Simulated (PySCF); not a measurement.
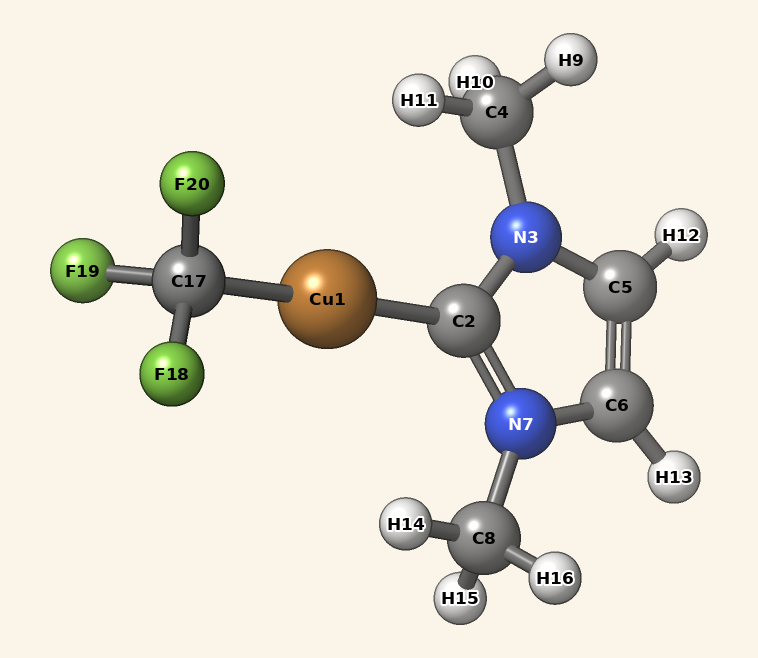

Numbered structure. Charge 0, singlet. The computed structure is the end point of a PBE0-D3(BJ)/def2-SVP optimisation. No frequency run is at hand to confirm it as a minimum.

List the bonds and their lengths. Leave out bonds to hydrogen.

```json
{"bond": "Cu1–C2", "length (Å)": "1.914"}
{"bond": "Cu1–C17", "length (Å)": "1.959"}
{"bond": "C2–N3", "length (Å)": "1.354"}
{"bond": "C2–N7", "length (Å)": "1.354"}
{"bond": "N3–C4", "length (Å)": "1.446"}
{"bond": "N3–C5", "length (Å)": "1.378"}
{"bond": "C5–C6", "length (Å)": "1.360"}
{"bond": "C6–N7", "length (Å)": "1.377"}
{"bond": "N7–C8", "length (Å)": "1.446"}
{"bond": "C17–F18", "length (Å)": "1.367"}
{"bond": "C17–F19", "length (Å)": "1.364"}
{"bond": "C17–F20", "length (Å)": "1.366"}
```

Time and hardware: the PBE0-D3(BJ)/def2-SVP geometry optimisation behind this (20 atoms in its input) needed 7.9 min of wall time on one thread of Arm Neoverse V1, with a peak memory of 1.5 GiB. The host was shared with other jobs.
